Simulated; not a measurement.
# Carriers in Ga4Sb3As (ordered alloy, x = 0.75, cubic ordering, run in its primitive cell, cell built by hand), part 2 of 3

Aim: where do the bands of Ga4Sb3As (ordered alloy, x = 0.75, cubic ordering, run in its primitive cell, cell built by hand) have their extrema, how heavy are electrons and holes, and what Seebeck coefficient follows?

DFT r2SCAN, scalar-relativistic, plane waves, PAW; PAW set soft_1.

So far, gap on the ground-state mesh (eV): step 2 (a first look on a coarse mesh) 0.214.

The structure was built from a prototype and need not be the compound's stable phase.

## Step 3: Relaxing the structure

Gaps and masses hang on the geometry, which is therefore relaxed at this level first.

input.yaml

```yaml
crystal:
  lattice:
    - [5.98525, 0.0, 0.0]
    - [0.0, 5.98525, 0.0]
    - [0.0, 0.0, 5.98525]
  atoms:
    - { symbol: Sb, position: [0.0, 0.0, 0.5] }
    - { symbol: Sb, position: [0.0, 0.5, 0.0] }
    - { symbol: Sb, position: [0.5, 0.0, 0.0] }
    - { symbol: As, position: [0.5, 0.5, 0.5] }
    - { symbol: Ga, position: [0.25, 0.25, 0.75] }
    - { symbol: Ga, position: [0.25, 0.75, 0.25] }
    - { symbol: Ga, position: [0.75, 0.25, 0.25] }
    - { symbol: Ga, position: [0.75, 0.75, 0.75] }
kpoints:
  mp_grid: { grid: [6, 6, 6] }
hamiltonian:
  xc: r2scan
  pseudopotentials: { kind: paw, paw: { folder: soft_1 } }
scf:
  occupations: { method: gaussian, width: 0.01 }
output:
  forces: true
  stress: true
  eigenvalues: true
  write_density: true
  write_potential: true
  elf: true
  volumetric_format: npy
relax:
  adjacent_minimum: "off"
  f_tol: 0.005
  max_steps: 80
  cell: { stress_tol: 0.05 }
```

Run with:

```bash
> dft run input.yaml --threads 4 --pin off --max-ram 9216MiB --backend cpu --events-out ev --progress --plain --runs-dir out
```

Numbers of over 12 decimals in the logs are rounded to 6 here.

Output:

```text
[...]
Crystal: 8 atoms, lattice volume = 214.411 Å³
Basis set: ecut = 500 eV, 5449 PW (Γ), exchange–correlation on 180×180×180 points (64 copies of the dense FFT grid, shifted against one another)
Bands: 68, of which v1, the nominal top of the filled ones, is band 56 counted from 1 (55 counted from 0)
Symmetry: 24 space group operations
[...]
k-points: 20 of 216 (time reversal used)
[...]
SCF iter   9: F=-39525.190352 eV  HF=-39525.190352 eV  |F-HF|=5.19e-9  |Δ(HF+E_count)|=   1.08e-7  Δρ=1.78e-6  dr2=7.43e-9  dr2_τ=1.52e-10  ethr=8.93e-11  ⟨swp⟩=11.6  Hψ=10525  notcnv=0
SCF 1 converged in 9 iterations: F = -39525.190352 eV  dr2 = 7.43e-9
[...]
relax step   1: F+E_penalty+E_count = -39525.19035158 eV  Δ(F+E_penalty+E_count) = +0.000e0 eV  max|allowed force component| = 5.608e-1 eV/Å  Δτ_max = 0.0000 Å  P = +1.428 GPa  Ω = 214.411 Å³  (9 SCF iters, dr2 threshold 1.00e-7 eV, accepted)
Crystal: 8 atoms, lattice volume = 221.618 Å³
Basis set: ecut = 500 eV, 5575 PW (Γ), exchange–correlation on 180×180×180 points (64 copies of the dense FFT grid, shifted against one another)
[...]
SCF iter   8: F=-39525.279790 eV  HF=-39525.279791 eV  |F-HF|=3.31e-7  |Δ(HF+E_count)|=   2.03e-7  Δρ=9.69e-6  dr2=3.60e-7  dr2_τ=2.71e-9  ethr=7.14e-10  ⟨swp⟩=10.1  Hψ=11362  notcnv=0
SCF 2 converged in 8 iterations: F = -39525.279790 eV  dr2 = 3.60e-7
relax step   2: F+E_penalty+E_count = -39525.27979038 eV  Δ(F+E_penalty+E_count) = -8.944e-2 eV  max|allowed force component| = 4.302e-1 eV/Å  Δτ_max = 0.1574 Å  P = -0.906 GPa  Ω = 221.618 Å³  energy of the carried Pulay correction = -1.544e-3 eV  (8 SCF iters, dr2 threshold 8.00e-7 eV, accepted)
Crystal: 8 atoms, lattice volume = 218.785 Å³
Basis set: ecut = 500 eV, 5497 PW (Γ), exchange–correlation on 180×180×180 points (64 copies of the dense FFT grid, shifted against one another)
[...]
SCF iter   7: F=-39525.387032 eV  HF=-39525.387032 eV  |F-HF|=8.52e-8  |Δ(HF+E_count)|=   4.19e-7  Δρ=1.54e-5  dr2=6.66e-7  dr2_τ=9.68e-9  ethr=7.14e-10  ⟨swp⟩=11.8  Hψ=12665  notcnv=0
SCF 3 converged in 7 iterations: F = -39525.387032 eV  dr2 = 6.66e-7
relax step   3: F+E_penalty+E_count = -39525.38703211 eV  Δ(F+E_penalty+E_count) = -1.072e-1 eV  max|allowed force component| = 2.254e-2 eV/Å  Δτ_max = 0.0688 Å  P = -0.178 GPa  Ω = 218.785 Å³  energy of the carried Pulay correction = -9.435e-4 eV  (7 SCF iters, dr2 threshold 8.00e-7 eV, accepted)
[...]
relax step   4: F+E_penalty+E_count = -39525.38782667 eV  Δ(F+E_penalty+E_count) = -7.946e-4 eV  max|allowed force component| = 3.519e-3 eV/Å  Δτ_max = 0.0032 Å  P = -0.041 GPa  Ω = 218.230 Å³  energy of the carried Pulay correction = -8.248e-4 eV  (6 SCF iters, dr2 threshold 7.93e-8 eV, accepted)
[...]
SCF iter   1: F=—  HF=-39525.388623 eV  |F-HF|=—  |Δ(HF+E_count)|=         —  Δρ=5.27e-5  dr2=3.47e-7  dr2_τ=2.29e-7  ethr=4.82e-7  ⟨swp⟩=4.5  Hψ=9113  notcnv=0
eigensolver tolerance schedule: the retry pair's looser diagonalisation over-reported the residual by 1554.02 of it (diagonalisation noise at 0.32 of the residual, at the tolerance the schedule requests for it); recorded, not acted on — ethr = c·dr2/N_el stays at c = 1.0e-1
[...]
SCF iter   2: F=—  HF=-39525.388659 eV  |F-HF|=—  |Δ(HF+E_count)|=   3.60e-5  Δρ=2.99e-5  dr2=2.97e-7  dr2_τ=2.74e-7  ethr=3.10e-10  ⟨swp⟩=3.2  Hψ=2883  notcnv=0
[...]
SCF iter   6: F=-39525.388670 eV  HF=-39525.388670 eV  |F-HF|=2.33e-10  |Δ(HF+E_count)|=  4.37e-11  Δρ=1.60e-7  dr2=1.97e-11  dr2_τ=8.66e-12  ethr=1.00e-12  ⟨swp⟩=7.2  Hψ=6809  notcnv=0
SCF 5 converged in 6 iterations: F = -39525.388670 eV  dr2 = 1.97e-11
relax step   5: F+E_penalty+E_count = -39525.38867045 eV  Δ(F+E_penalty+E_count) = -8.438e-4 eV  max|allowed force component| = 3.502e-3 eV/Å  Δτ_max = 0.0000 Å  P = -0.039 GPa  Ω = 218.230 Å³  stress off target by 3.85e-2 GPa  SCF on the basis re-selected at this cell (its energy is not comparable with the rows above)  (6 SCF iters)
basis re-selected at this cell: Δ(F+E_penalty+E_count) = -8.438e-4 eV, ΔP = +0.003 GPa vs the last step (what re-selecting the basis moved, of the pressure what is left beyond the Pulay correction that the steps carried, after the strain that the cell walked since its last selection, with what the two solves' SCF thresholds leave and, on support functions, any second-order correction that the steps lacked; it is no m [...]
SCF converged after 6 iterations
Free energy (F): -39525.388670 eV
[...]
Internal energy: -39525.388670 eV  (E = F + TS)
E sigma→0 (E₀):  -39525.388670 eV
Fermi energy:    7.656443 eV
[...]
--- Forces (eV/Å), atoms counted from 1 ---
  atom   1  Sb     0.00000000     0.00000000    -0.00000000
  atom   2  Sb     0.00000000     0.00000000     0.00000000
  atom   3  Sb     0.00000000    -0.00000000    -0.00000000
  atom   4  As     0.00000000     0.00000000     0.00000000
  atom   5  Ga     0.00350188     0.00350188    -0.00350188
  atom   6  Ga     0.00350188    -0.00350188     0.00350188
  atom   7  Ga    -0.00350188     0.00350188     0.00350188
  atom   8  Ga    -0.00350188    -0.00350188    -0.00350188
  max |Σ_I F_I| component: 1.30e-16 eV/Å
--- Stress (GPa, compression-positive) ---
       -0.038512       0.000000      -0.000000
        0.000000      -0.038512       0.000000
       -0.000000       0.000000      -0.038512
  P = ⅓ Tr σ = -0.0385 GPa (-0.385 kbar)
--- Band table (eV; the first three rows and the last of 20) ---
  k-point 0: bands = [... 52 lower, 4.9746, 7.5923, 7.5923, 7.5923, 7.8866, 8.8622, 8.8622, 8.8622, ... 8 higher]
  k-point 1: bands = [... 52 lower, 5.0036, 6.3420, 7.2404, 7.2404, 8.7123, 9.0587, 9.3649, 9.3649, ... 8 higher]
  k-point 2: bands = [... 52 lower, 5.2928, 5.2928, 6.5624, 6.5624, 8.8616, 9.6184, 10.0270, 10.3564, ... 8 higher]
  k-point 19: bands = [... 52 lower, 6.5242, 6.5242, 6.7180, 6.7180, 7.7197, 8.5941, 8.5941, 8.5941, ... 8 higher]
--- Relaxed structure (4 steps of the walk, 4 accepted, 1 SCFs on fresh bases) ---
  F+E_penalty+E_count = -39525.38867045 eV   max|allowed force component| = 3.502e-3 eV/Å   (the final SCF, on the basis selected at the relaxed cell)
  cell:  # Å, volume = 218.2298 Å³
    - [6.020576, 0, 0]
    - [0, 6.020576, 0]
    - [0, 0, 6.020576]
  atoms:
    - { symbol: Sb, position: [0, 7.336399980896857e-19, 0.500000] }
    - { symbol: Sb, position: [0, 0.500000, 2.898330856650619e-19] }
    - { symbol: Sb, position: [0.500000, 7.336399980896862e-19, 2.8983308566506046e-19] }
    - { symbol: As, position: [0.500000, 0.500000, 0.500000] }
    - { symbol: Ga, position: [0.258856, 0.258856, 0.741144] }
    - { symbol: Ga, position: [0.258856, 0.741144, 0.258856] }
    - { symbol: Ga, position: [0.741144, 0.258856, 0.258856] }
    - { symbol: Ga, position: [0.741144, 0.741144, 0.741144] }
```

Elapsed: 2.3 min, on 4 threads of Intel Xeon at 2.50GHz (Skylake/Cascade Lake), shared host; peak memory 1.2 GiB; 8.5 min of CPU time.

The steps of the relaxation:

| step | energy less that of the first step (eV) | largest force component (eV/Å) | pressure (GPa) | volume (Å³) |
| --- | --- | --- | --- | --- |
| 1 | 0.0000 | 0.5608 | 1.43 | 214.41 |
| 2 | -0.0894 | 0.4302 | -0.91 | 221.62 |
| 3 | -0.1967 | 0.0225 | -0.18 | 218.78 |
| 4 | -0.1975 | 0.0035 | -0.04 | 218.23 |
| 5* | -0.1983 | 0.0035 | -0.04 | 218.23 |

Relaxation steps marked * repeat the geometry before them on a plane-wave basis chosen anew for their cell, so energy and pressure can jump there.

The run keeps the 24 symmetry operations that it works with, so distortions that break them were not tested.

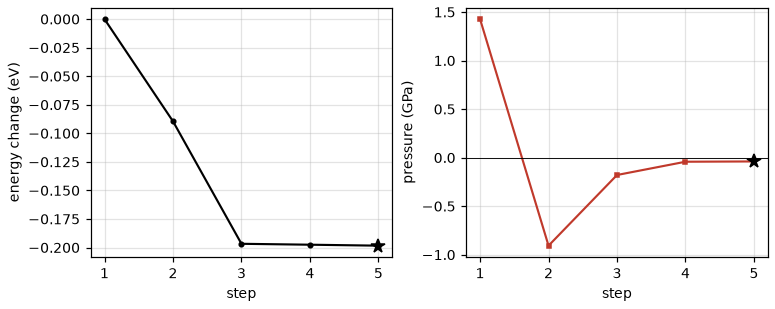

Energy and pressure along the relaxation. Stars mark steps on a basis chosen anew.

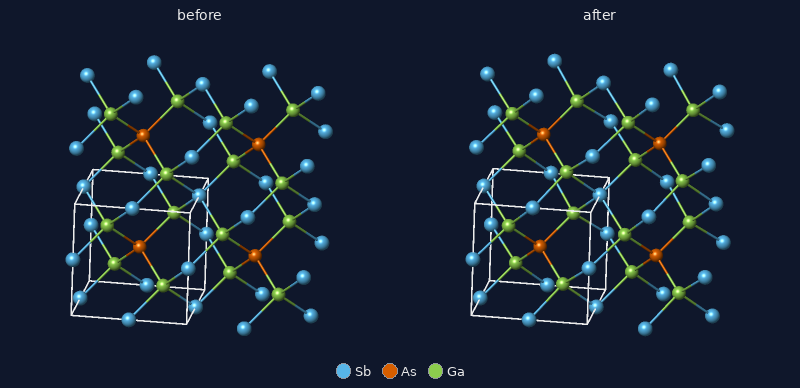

The structure before and after the relaxation, drawn at the same scale.

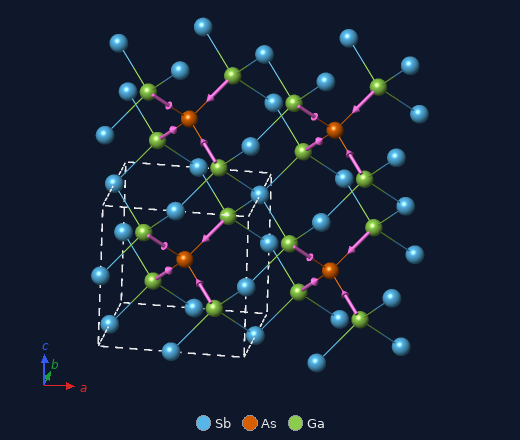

Displacements in the relaxation, exaggerated, measured against the changing cell; the longest in the cell stands for 0.09 Å. 2×1×2 cells are drawn. Some periodic images of atoms are drawn too.

| conventional cell, symmetrised | before | after | change |
| --- | --- | --- | --- |
| a (Å) | 5.985 | 6.021 | +0.6 % |
| b (Å) | 5.985 | 6.021 | +0.6 % |
| c (Å) | 5.985 | 6.021 | +0.6 % |
| volume (Å³/atom) | 26.80 | 27.28 | +1.8 % |

The atoms that moved most (Å, as changes of fractional coordinates times the final cell):

| atom | dx | dy | dz | length |
| --- | --- | --- | --- | --- |
| Ga8 | -0.053 | -0.053 | -0.053 | 0.092 |
| Ga7 | -0.053 | 0.053 | 0.053 | 0.092 |
| Ga6 | 0.053 | -0.053 | 0.053 | 0.092 |
| Ga5 | 0.053 | 0.053 | -0.053 | 0.092 |

Final coordinates:

```cif
data_structure
_symmetry_space_group_name_H-M 'P 1'
_symmetry_Int_Tables_number 1
_cell_length_a 6.0206
_cell_length_b 6.0206
_cell_length_c 6.0206
_cell_angle_alpha 90.000
_cell_angle_beta 90.000
_cell_angle_gamma 90.000
_cell_volume 218.23
loop_
_atom_site_label
_atom_site_type_symbol
_atom_site_fract_x
_atom_site_fract_y
_atom_site_fract_z
_atom_site_occupancy
Sb1 Sb 0.00000 0.00000 0.50000 1
Sb2 Sb 0.00000 0.50000 0.00000 1
Sb3 Sb 0.50000 0.00000 0.00000 1
As4 As 0.50000 0.50000 0.50000 1
Ga5 Ga 0.25886 0.25886 0.74114 1
Ga6 Ga 0.25886 0.74114 0.25886 1
Ga7 Ga 0.74114 0.25886 0.25886 1
Ga8 Ga 0.74114 0.74114 0.74114 1
```

This step gave:

```yaml
free_energy: -39525.3887 eV
pressure: -0.03851 GPa
energy_per_atom: -4940.6736 eV
volume_per_atom: 27.28 Å³/atom
gap_on_the_ground_state_mesh: 0.1275 eV
direct_gap_on_the_ground_state_mesh: 0.2943 eV
```

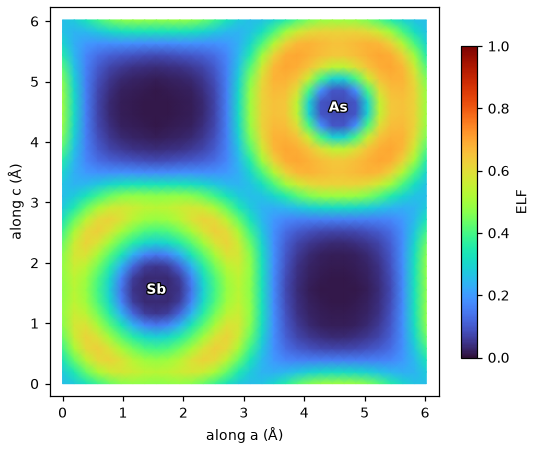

ELF in the ac plane at fractional y = 0.500, with atoms of Sb and As within 0.2 Å of it. It is the smooth field of the valence electrons, not physical close to the nuclei. The map starts off the cell's origin, so that atoms lie inside it.

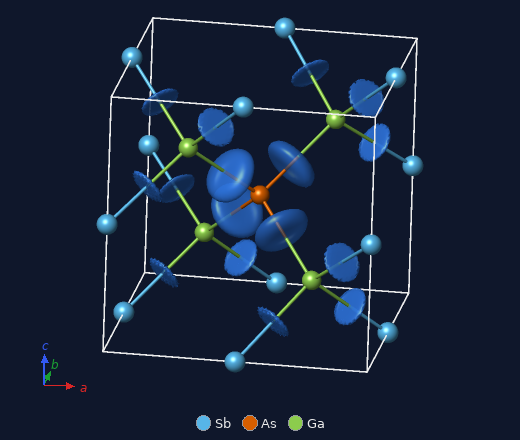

Surface of ELF = 0.71.

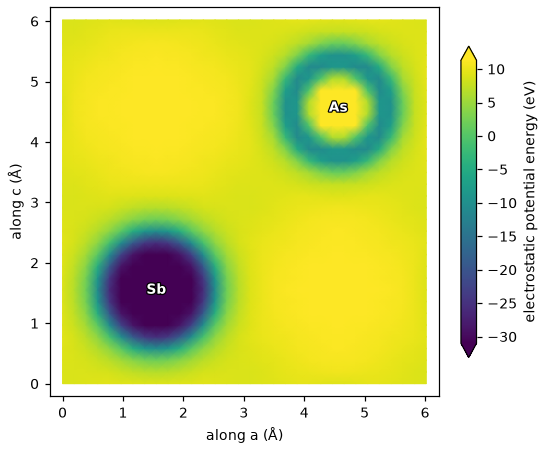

Electrostatic potential energy in the ac plane at fractional y = 0.500, with atoms of Sb and As within 0.2 Å of it. With pseudopotentials it is smooth inside the atoms' cores, unlike the true potential. The map starts off the cell's origin, so that atoms lie inside it.

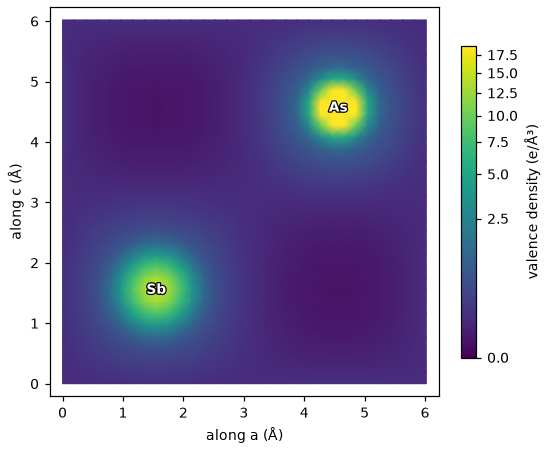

Valence density in the ac plane at fractional y = 0.500, with atoms of Sb and As within 0.2 Å of it. It is the smooth field of the valence electrons, not physical close to the nuclei. The map starts off the cell's origin, so that atoms lie inside it. The colour scale is stretched toward low values.

The cell grew by 1.8 % in volume. From the first step to the last the energy fell by 0.198 eV, across changes of basis, and the largest move was 0.09 Å (Ga5 and 3 other atoms alike).

## Step 4: Tight relaxation

The runs that follow take small differences, which need a base closer to rest than an ordinary relaxation gives.

input.yaml

```yaml
crystal:
  lattice:
    - [6.0205757149, 0.0, 0.0]
    - [0.0, 6.0205757149, 0.0]
    - [0.0, 0.0, 6.0205757149]
  atoms:
    - { symbol: Sb, position: [0.0, 0.0, 0.5] }
    - { symbol: Sb, position: [0.0, 0.5, 0.0] }
    - { symbol: Sb, position: [0.5, 0.0, 0.0] }
    - { symbol: As, position: [0.5, 0.5, 0.5] }
    - { symbol: Ga, position: [0.2588561427, 0.2588561427, 0.7411438573] }
    - { symbol: Ga, position: [0.2588561427, 0.7411438573, 0.2588561427] }
    - { symbol: Ga, position: [0.7411438573, 0.2588561427, 0.2588561427] }
    - { symbol: Ga, position: [0.7411438573, 0.7411438573, 0.7411438573] }
kpoints:
  mp_grid: { grid: [6, 6, 6] }
hamiltonian:
  xc: r2scan
  pseudopotentials: { kind: paw, paw: { folder: soft_1 } }
scf:
  occupations: { method: gaussian, width: 0.01 }
output:
  forces: true
  stress: true
  eigenvalues: true
relax:
  adjacent_minimum: "off"
  f_tol: 0.001
  max_steps: 60
  cell: { stress_tol: 0.01 }
```

Output:

```text
[...]
Crystal: 8 atoms, lattice volume = 218.230 Å³
Basis set: ecut = 500 eV, 5497 PW (Γ), exchange–correlation on 180×180×180 points (64 copies of the dense FFT grid, shifted against one another)
Bands: 68, of which v1, the nominal top of the filled ones, is band 56 counted from 1 (55 counted from 0)
Symmetry: 24 space group operations
[...]
- [0, 6.018828, 0]
    - [0, 0, 6.018828]
  atoms:
    - { symbol: Sb, position: [0, 0, 0.500000] }
    - { symbol: Sb, position: [0, 0.500000, 0] }
    - { symbol: Sb, position: [0.500000, 0, 0] }
    - { symbol: As, position: [0.500000, 0.500000, 0.500000] }
    - { symbol: Ga, position: [0.258914, 0.258914, 0.741086] }
    - { symbol: Ga, position: [0.258914, 0.741086, 0.258914] }
    - { symbol: Ga, position: [0.741086, 0.258914, 0.258914] }
    - { symbol: Ga, position: [0.741086, 0.741086, 0.741086] }
[key lines of the parts left out:]
SCF converged after 7 iterations
Free energy (F): -39525.388719 eV
Fermi energy:    7.668759 eV
P = ⅓ Tr σ = 0.0098 GPa (0.098 kbar)
```

Wall time 83 s (4 threads); peak memory 1.1 GiB.

Little changed from the start: no atom moved by 0.005 Å and no cell edge by 0.1 %.

Numbers from this step:

| Quantity | Value |
| --- | --- |
| pressure | 0.009839 GPa |
| volume per atom | 27.25 Å³/atom |
| gap on the ground-state mesh | 0.1283 eV |
| direct gap on the ground-state mesh | 0.2986 eV |

Between step 3 and this run (other force threshold) the value for the gap on the ground-state mesh moves from 0.127 eV to 0.128 eV.

## Step 5: Band mesh and path

A mesh of 8×8×8 points at fixed density shows where the extrema lie and feeds the interpolation.

input.yaml

```yaml
crystal:
  lattice:
    - [6.0188275064, 0.0, 0.0]
    - [0.0, 6.0188275064, 0.0]
    - [0.0, 0.0, 6.0188275064]
  atoms:
    - { symbol: Sb, position: [0.0, 0.0, 0.5] }
    - { symbol: Sb, position: [0.0, 0.5, 0.0] }
    - { symbol: Sb, position: [0.5, 0.0, 0.0] }
    - { symbol: As, position: [0.5, 0.5, 0.5] }
    - { symbol: Ga, position: [0.2589136339, 0.2589136339, 0.7410863661] }
    - { symbol: Ga, position: [0.2589136339, 0.7410863661, 0.2589136339] }
    - { symbol: Ga, position: [0.7410863661, 0.2589136339, 0.2589136339] }
    - { symbol: Ga, position: [0.7410863661, 0.7410863661, 0.7410863661] }
kpoints:
  mp_grid: { grid: [6, 6, 6] }
  band_path:
    path:
      - [[0.0, 0.0, 0.0], [0.0, 0.5, 0.0], [0.5, 0.5, 0.0], [0.0, 0.0, 0.0], [0.5, 0.5, 0.5], [0.0, 0.5, 0.0]]
      - [[0.5, 0.5, 0.5], [0.5, 0.5, 0.0]]
    npoints: 8
hamiltonian:
  xc: r2scan
  pseudopotentials: { kind: paw, paw: { folder: soft_1 } }
scf:
  occupations: { method: gaussian, width: 0.01 }
  n_extra_bands: 14
output:
  eigenvalues: true
  boltztrap: { nscf_kmesh: [8, 8, 8] }
checkpoint:
  read: start.run
  write: ck
  compress: false
  write_wavefunctions: false
  write_every: 100000
```

Output:

```text
[...]
Crystal: 8 atoms, lattice volume = 218.040 Å³
Basis set: ecut = 500 eV, 5497 PW (Γ), exchange–correlation on 180×180×180 points (64 copies of the dense FFT grid, shifted against one another)
Bands: 70, of which v1, the nominal top of the filled ones, is band 56 counted from 1 (55 counted from 0)
Symmetry: 24 space group operations
[...]
k-points: 20 of 216 (time reversal used)
[...]
SCF iter   3: F=-39525.388719 eV  HF=-39525.388719 eV  |F-HF|=9.60e-10  |Δ(HF+E_count)|=   1.35e-9  Δρ=7.21e-7  dr2=5.66e-10  dr2_τ=5.51e-11  ethr=1.71e-12  ⟨swp⟩=1.1  Hψ=3717  notcnv=0
SCF 1 converged in 3 iterations: F = -39525.388719 eV  dr2 = 5.66e-10
[...]
NSCF: frozen V_eff on 50 k-points
[...]
SCF converged after 3 iterations
Free energy (F): -39525.388719 eV
[...]
Internal energy: -39525.388719 eV  (E = F + TS)
E sigma→0 (E₀):  -39525.388719 eV
Fermi energy:    7.668756 eV
[...]
--- Band table (eV; the first three rows and the last of 20) ---
  k-point 0: bands = [... 52 lower, 4.9838, 7.6042, 7.6042, 7.6042, 7.9028, 8.8726, 8.8726, 8.8726, ... 10 higher]
  k-point 1: bands = [... 52 lower, 5.0124, 6.3555, 7.2518, 7.2518, 8.7236, 9.0715, 9.3759, 9.3759, ... 10 higher]
  k-point 2: bands = [... 52 lower, 5.3015, 5.3015, 6.5730, 6.5730, 8.8720, 9.6303, 10.0387, 10.3682, ... 10 higher]
  k-point 19: bands = [... 52 lower, 6.5350, 6.5350, 6.7304, 6.7304, 7.7325, 8.6079, 8.6079, 8.6079, ... 10 higher]
```

Wall time 68 s (4 threads); peak memory 1.3 GiB.

The electronic bands at the labelled points (eV, zero at the Fermi level of the run; v1 is the highest filled band, c1 the lowest empty one):

| point | v4 | v3 | v2 | v1 | c1 | c2 | c3 | c4 |
| --- | --- | --- | --- | --- | --- | --- | --- | --- |
| Γ | -2.69 | -0.07 | -0.07 | -0.07 | 0.23 | 1.20 | 1.20 | 1.20 |
| X | -2.02 | -2.02 | -1.59 | -1.59 | 1.43 | 1.64 | 2.89 | 3.14 |
| M | -1.60 | -1.60 | -1.24 | -1.01 | 1.96 | 2.17 | 2.58 | 2.58 |
| Γ | -2.69 | -0.07 | -0.07 | -0.07 | 0.23 | 1.20 | 1.20 | 1.20 |
| R | -1.13 | -1.13 | -0.94 | -0.94 | 0.06 | 0.94 | 0.94 | 0.94 |
| X | -2.02 | -2.02 | -1.59 | -1.59 | 1.43 | 1.64 | 2.89 | 3.14 |
| jump to R | -1.13 | -1.13 | -0.94 | -0.94 | 0.06 | 0.94 | 0.94 | 0.94 |
| M | -1.60 | -1.60 | -1.24 | -1.01 | 1.96 | 2.17 | 2.58 | 2.58 |

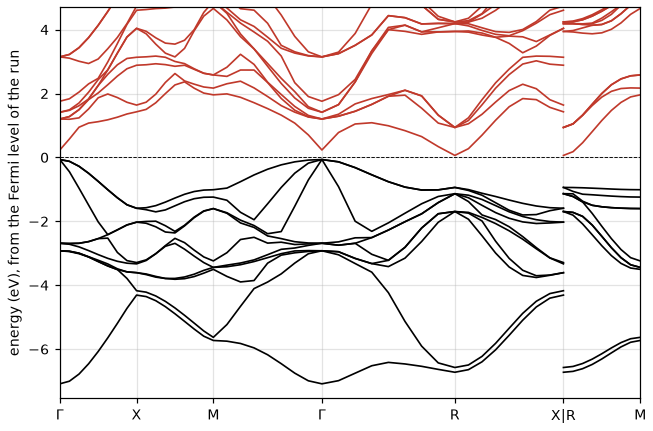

Electronic bands along the path; lines of filled and empty bands in two colours.

On this path the gap is indirect, 0.13 eV, with the valence top at Γ and the conduction bottom at R. The least direct gap is 0.30 eV.

[end of part 2 of 3]

[Launcher and loader lines and one remark on files are left out of these logs.]

[Logs are printed without paths, hosts, clocks, repeated set-up lines and the standing remarks that a program may print on its own settings, such as how far it seeks lower states.]

[Hosts, paths, dates, database ids (printed as entryN), source tags and the programs' standing remarks are cut or masked in the printed files.]
